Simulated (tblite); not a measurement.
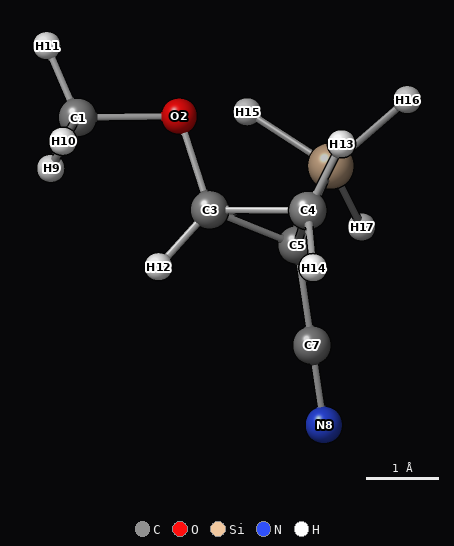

Figure 1. The starting structure (ball-and-stick view, seen at a tilt; atoms are numbered from 1 in the order of the input). Bond lengths as drawn: C–C 1.44 to 1.52 Å, C–H 1.08 to 1.12 Å, C–N 1.14 Å, C–O 1.40 to 1.43 Å, C–Si 1.85 Å and H–Si 1.45 to 1.48 Å.

**Run report: C5H9NOSi, geometry relaxation (part 1 of 2)**

- system: C5H9NOSi
- method: GFN2-xTB geometry optimisation, gas phase (tblite 0.8.0)

**What the program printed**
```
step      E/eV     max force
  0    -651.08468    2.310
  1    -651.24718    1.982
  2    -651.22624    5.019
  3    -651.35243    0.665
  4    -651.38101    0.522
  5    -651.43074    0.644
  6    -651.44690    0.312
  7    -651.46024    0.268
  8    -651.46962    0.327
  9    -651.48440    0.395
 10    -651.49663    0.323
 11    -651.50453    0.200
 12    -651.50906    0.172
 13    -651.51298    0.165
 14    -651.51711    0.201
 15    -651.52039    0.138
 16    -651.52232    0.095
 17    -651.52373    0.085
 18    -651.52534    0.109
 19    -651.52720    0.122
 20    -651.52906    0.125
 21    -651.53073    0.115
 22    -651.53230    0.090
 23    -651.53388    0.102
 24    -651.53531    0.100
 25    -651.53641    0.075
 26    -651.53727    0.084
 27    -651.53803    0.098
 28    -651.53876    0.077
 29    -651.53951    0.079
 30    -651.54031    0.076
 31    -651.54116    0.084
 32    -651.54207    0.092
 33    -651.54299    0.073
 34    -651.54382    0.072
 35    -651.54453    0.058
 36    -651.54520    0.078
 37    -651.54594    0.074
 38    -651.54681    0.080
 39    -651.54773    0.083
 40    -651.54868    0.078
 41    -651.54973    0.080
 42    -651.55100    0.097
 43    -651.55246    0.108
 44    -651.55388    0.096
 45    -651.55513    0.089
 46    -651.55629    0.094
 47    -651.55755    0.093
 48    -651.55903    0.095
 49    -651.56058    0.088
 50    -651.56214    0.095
 51    -651.56383    0.123
 52    -651.56565    0.120
 53    -651.56726    0.124
 54    -651.56795    0.185
 55    -651.56926    0.100
 56    -651.57021    0.085
 57    -651.57319    0.108
 58    -651.57513    0.107
 59    -651.57720    0.129
 60    -651.57866    0.115
 61    -651.58049    0.102
 62    -651.58255    0.108
 63    -651.58489    0.108
 64    -651.58651    0.189
 65    -651.58785    0.129
 66    -651.58932    0.101
 67    -651.59226    0.100
 68    -651.59468    0.124
 69    -651.59821    0.149
 70    -651.60090    0.193
 71    -651.60390    0.206
 72    -651.60698    0.228
 73    -651.61023    0.158
 74    -651.61273    0.134
 75    -651.61504    0.125
 76    -651.61681    0.115
 77    -651.61812    0.088
 78    -651.61908    0.075
 79    -651.61985    0.073
 80    -651.62061    0.083
 81    -651.62149    0.085
 82    -651.62234    0.065
 83    -651.62292    0.066
 84    -651.62327    0.055
 85    -651.62353    0.047
 86    -651.62379    0.034
 87    -651.62402    0.032
 88    -651.62421    0.031
 89    -651.62439    0.044
 90    -651.62458    0.056
 91    -651.62477    0.048
 92    -651.62494    0.032
 93    -651.62508    0.024
 94    -651.62523    0.033
 95    -651.62541    0.039
 96    -651.62563    0.044
 97    -651.62583    0.037
 98    -651.62597    0.025
 99    -651.62606    0.025
100    -651.62617    0.025
101    -651.62630    0.033
102    -651.62643    0.027
103    -651.62651    0.021
104    -651.62654    0.016
105    -651.62657    0.016
106    -651.62664    0.028
107    -651.62677    0.038
108    -651.62699    0.066
109    -651.62729    0.083
110    -651.62763    0.059
111    -651.62793    0.032
112    -651.62812    0.031
113    -651.62846    0.035
114    -651.62886    0.049
115    -651.62920    0.049
116    -651.62950    0.055
117    -651.62987    0.055
118    -651.63064    0.071
119    -651.63156    0.062
120    -651.63229    0.080
121    -651.63290    0.045
122    -651.63313    0.050
123    -651.63332    0.039
124    -651.63369    0.039
125    -651.63406    0.048
126    -651.63452    0.056
127    -651.63509    0.067
128    -651.63153    0.293
129    -651.63588    0.052
130    -651.63631    0.043
131    -651.63657    0.145
132    -651.63737    0.056
133    -651.63765    0.048
134    -651.63756    0.133
135    -651.63836    0.052
136    -651.63868    0.046
137    -651.63921    0.117
138    -651.63970    0.032
139    -651.63988    0.035
140    -651.64012    0.062
141    -651.64036    0.041
142    -651.64049    0.032
143    -651.64068    0.030
144    -651.64090    0.029
145    -651.64110    0.028
146    -651.64126    0.048
147    -651.64138    0.038
148    -651.64152    0.039
149    -651.64168    0.036
150    -651.64184    0.030
151    -651.64195    0.029
152    -651.64203    0.027
153    -651.64208    0.016
154    -651.64212    0.017
155    -651.64215    0.015
156    -651.64217    0.013
157    -651.64220    0.013
158    -651.64223    0.012
159    -651.64225    0.010
```

**Trajectory as extended XYZ (Å, eV, eV/Å), 13 of the 160 frames kept, from step=0 to step=159**
```
17
Properties=species:S:1:pos:R:3:forces:R:3 step=0 energy=-651.08468
C     2.4864    0.4407    0.2722   -0.0830   0.1320  -0.2610
O     1.2043    0.3721   -0.3544    0.9060   0.0180   1.1880
C     0.4713   -0.5647    0.3784   -1.5710  -0.7360  -1.0350
C    -0.4970   -1.3139   -0.5249    0.7200  -1.7760   1.2890
C    -1.0312   -0.3447    0.4951   -0.3020  -0.3890   0.3280
Si   -1.5640    1.3536   -0.0249   -0.2200   1.6420   0.1610
C    -1.7706   -0.9078    1.5892    0.8210   0.3740  -0.7000
N    -2.3643   -1.3452    2.4632   -0.1480  -0.1090   0.1870
H     2.3017    0.7668    1.3144    0.5870  -0.1830  -0.3110
H     2.9216   -0.5835    0.2107    0.0940   0.6990   0.2970
H     3.1465    1.1608   -0.2468   -0.5520  -0.3480   0.1550
H     0.9038   -1.0700    1.2465    0.2870   0.1500  -0.5820
H    -0.4941   -1.1221   -1.5865   -0.0430   0.2110   0.2100
H    -0.5572   -2.4024   -0.2484   -0.3150   1.0350  -0.5090
H    -0.4661    2.3401    0.1374   -0.2270  -0.3510  -0.0420
H    -2.0720    1.4301   -1.3770   -0.0280  -0.1950  -0.3100
H    -2.6259    1.8022    0.8952    0.0740  -0.1730  -0.0650
17
Properties=species:S:1:pos:R:3:forces:R:3 step=13 energy=-651.51298
C     2.5209    0.4562    0.3206   -0.0250  -0.0060  -0.0390
O     1.2254    0.3561   -0.2142    0.0430   0.0830  -0.0700
C     0.4339   -0.6342    0.3606   -0.1220   0.0430   0.0530
C    -0.5176   -1.3547   -0.5214   -0.1010  -0.1260   0.0330
C    -1.0512   -0.3275    0.4648    0.0080  -0.0660   0.1010
Si   -1.6023    1.4173   -0.0430    0.0470   0.0170   0.0200
C    -1.7401   -0.8721    1.5735    0.0570  -0.0760   0.0460
N    -2.3031   -1.3262    2.4643    0.0370   0.0700  -0.0480
H     2.5079    0.7891    1.3646   -0.0270   0.0380  -0.0030
H     3.0382   -0.5067    0.2654    0.0960   0.0090  -0.0290
H     3.0363    1.1905   -0.2954    0.0490  -0.0080   0.0500
H     0.9133   -1.1518    1.1836   -0.0310  -0.1460   0.0290
H    -0.5345   -1.1202   -1.5732    0.0280   0.1460  -0.0090
H    -0.7238   -2.3939   -0.3013   -0.0060  -0.0040  -0.0150
H    -0.4781    2.3268    0.1277    0.0270   0.0660  -0.0170
H    -2.0641    1.3789   -1.4256   -0.0230  -0.0300  -0.0670
H    -2.6682    1.7845    0.8886   -0.0570  -0.0070  -0.0370
17
Properties=species:S:1:pos:R:3:forces:R:3 step=26 energy=-651.53727
C     2.5279    0.4533    0.3263    0.0240   0.0140   0.0250
O     1.2418    0.3090   -0.2184   -0.0050   0.0040   0.0350
C     0.4349   -0.6662    0.3732    0.0380  -0.0260  -0.0700
C    -0.5483   -1.3308   -0.5212   -0.0100   0.0220  -0.0170
C    -1.0372   -0.3262    0.5108    0.0170   0.0250  -0.0140
Si   -1.5915    1.4078   -0.0478   -0.0200  -0.0020  -0.0200
C    -1.7171   -0.8673    1.6234    0.0280  -0.0290  -0.0070
N    -2.2802   -1.3066    2.5206    0.0020   0.0140   0.0400
H     2.5010    0.7869    1.3695   -0.0520  -0.0010   0.0220
H     3.1000   -0.4796    0.2683   -0.0230  -0.0120  -0.0130
H     3.0186    1.2120   -0.2793    0.0340   0.0230  -0.0020
H     0.9139   -1.2415    1.1626   -0.0250   0.0340  -0.0500
H    -0.5588   -1.0096   -1.5520   -0.0090  -0.0020   0.0060
H    -0.7698   -2.3769   -0.3735   -0.0410  -0.0250   0.0380
H    -0.4965    2.3598    0.1015    0.0000  -0.0140   0.0190
H    -2.0312    1.3151   -1.4412    0.0360  -0.0270   0.0060
H    -2.7144    1.7728    0.8167    0.0070   0.0030   0.0020
17
Properties=species:S:1:pos:R:3:forces:R:3 step=40 energy=-651.54868
C     2.5114    0.4590    0.3474   -0.0130   0.0110   0.0240
O     1.2531    0.2977   -0.2617    0.0450  -0.0100  -0.0380
C     0.4406   -0.6780    0.3194   -0.0060   0.0420   0.0230
C    -0.5886   -1.3173   -0.5385    0.0440  -0.0510  -0.0130
C    -1.0214   -0.3185    0.5228    0.0070  -0.0520  -0.0090
Si   -1.5824    1.4051   -0.0547    0.0310  -0.0380   0.0310
C    -1.6644   -0.8489    1.6622    0.0320   0.0030   0.0010
N    -2.1944   -1.2644    2.5910    0.0240   0.0140  -0.0090
H     2.4178    0.7662    1.3946   -0.0200  -0.0150   0.0280
H     3.0957   -0.4680    0.2962   -0.0030   0.0420   0.0080
H     3.0290    1.2428   -0.2043   -0.0580  -0.0410  -0.0330
H     0.9354   -1.2762    1.0793   -0.0230  -0.0150   0.0070
H    -0.6398   -0.9953   -1.5666   -0.0200   0.0280  -0.0140
H    -0.8109   -2.3637   -0.3870   -0.0230  -0.0080   0.0310
H    -0.4989    2.3635    0.1348   -0.0170   0.0070  -0.0030
H    -1.9501    1.2459   -1.4616   -0.0030   0.0740  -0.0180
H    -2.7392    1.7622    0.7663    0.0010   0.0090  -0.0170
17
Properties=species:S:1:pos:R:3:forces:R:3 step=53 energy=-651.56726
C     2.4479    0.4748    0.3842   -0.0360   0.0060   0.0050
O     1.2905    0.1989   -0.3694   -0.0860  -0.0890  -0.0070
C     0.4480   -0.7377    0.2296    0.0050  -0.0160   0.0040
C    -0.6458   -1.3522   -0.5645    0.0250   0.0350  -0.0340
C    -0.9932   -0.3307    0.5042    0.0160   0.0770  -0.0290
Si   -1.5428    1.4026   -0.0669    0.0040   0.0340  -0.0220
C    -1.5436   -0.8086    1.7115    0.0330   0.0110  -0.0760
N    -1.9638   -1.1779    2.7120   -0.0630  -0.0310   0.0940
H     2.2033    0.7595    1.4118   -0.0320   0.0280   0.0370
H     3.1111   -0.3979    0.4065    0.0270   0.0280   0.0060
H     2.9515    1.3055   -0.1040    0.0030  -0.0090  -0.0660
H     0.9430   -1.3644    0.9700   -0.0290   0.0240  -0.0180
H    -0.7650   -1.0376   -1.5891    0.0280   0.0130  -0.0200
H    -0.8862   -2.3905   -0.3859    0.0010  -0.0060   0.0200
H    -0.4956    2.3758    0.2275    0.0320  -0.0080   0.0460
H    -1.8013    1.3619   -1.5098    0.0230  -0.0570   0.0780
H    -2.7650    1.7306    0.6716    0.0480  -0.0410  -0.0180
17
Properties=species:S:1:pos:R:3:forces:R:3 step=66 energy=-651.58932
C     2.3466    0.5113    0.3782   -0.0370   0.0310   0.0280
O     1.3342    0.0246   -0.4761    0.0060  -0.0010   0.0200
C     0.4573   -0.8381    0.1679    0.0050  -0.0050   0.0240
C    -0.6969   -1.3757   -0.5875   -0.0380  -0.0150   0.0110
C    -0.9442   -0.3378    0.4926   -0.0120  -0.0100   0.0340
Si   -1.4422    1.4151   -0.0425    0.0270  -0.0040   0.0020
C    -1.4515   -0.7745    1.7351    0.0420   0.0120  -0.0260
N    -1.8078   -1.0889    2.7789   -0.0680  -0.0290   0.0160
H     1.9268    0.8307    1.3360    0.0100   0.0880   0.0390
H     3.1069   -0.2564    0.5707   -0.0440   0.0140  -0.0520
H     2.8028    1.3634   -0.1217    0.0100  -0.0390  -0.0280
H     0.9242   -1.4761    0.9148    0.0700  -0.0680  -0.0260
H    -0.8062   -1.0418   -1.6071   -0.0310  -0.0230  -0.0210
H    -1.0098   -2.3937   -0.4057    0.0300  -0.0080  -0.0100
H    -0.4323    2.3711    0.4082   -0.0010  -0.0100  -0.0020
H    -1.5828    1.4073   -1.4954    0.0460   0.0210  -0.0350
H    -2.7322    1.6714    0.5930   -0.0150   0.0450   0.0260
17
Properties=species:S:1:pos:R:3:forces:R:3 step=80 energy=-651.62061
C     2.2715    0.5885    0.3391   -0.0070  -0.0140   0.0060
O     1.2961    0.0075   -0.4975   -0.0040   0.0320  -0.0300
C     0.4615   -0.8852    0.1643    0.0390  -0.0170  -0.0310
C    -0.7102   -1.4104   -0.5758   -0.0070   0.0000  -0.0050
C    -0.9269   -0.3874    0.5256   -0.0040   0.0070  -0.0150
Si   -1.3323    1.3981    0.0077   -0.0370   0.0380  -0.0160
C    -1.4916   -0.8216    1.7420    0.0120   0.0150  -0.0130
N    -1.9494   -1.1217    2.7498    0.0000  -0.0440   0.0240
H     1.8153    1.0504    1.2208    0.0240   0.0290  -0.0050
H     2.9984   -0.1630    0.6720   -0.0170   0.0220  -0.0200
H     2.7763    1.3482   -0.2562   -0.0190  -0.0460   0.0290
H     0.9777   -1.5532    0.8500    0.0090   0.0050   0.0820
H    -0.8408   -1.0858   -1.5958   -0.0350   0.0430   0.0030
H    -1.0117   -2.4307   -0.3901   -0.0060  -0.0260   0.0090
H    -0.3297    2.3237    0.5313    0.0400  -0.0270   0.0080
H    -1.3818    1.4357   -1.4512    0.0130   0.0020   0.0040
H    -2.6295    1.7188    0.6036   -0.0010  -0.0220  -0.0290
```

The GFN2-xTB geometry optimisation behind this (17 atoms in its input) took 0.94 s of wall time on one thread of Arm Neoverse V2, with a peak memory of 0.18 GiB. The host was shared, so the time is rough.
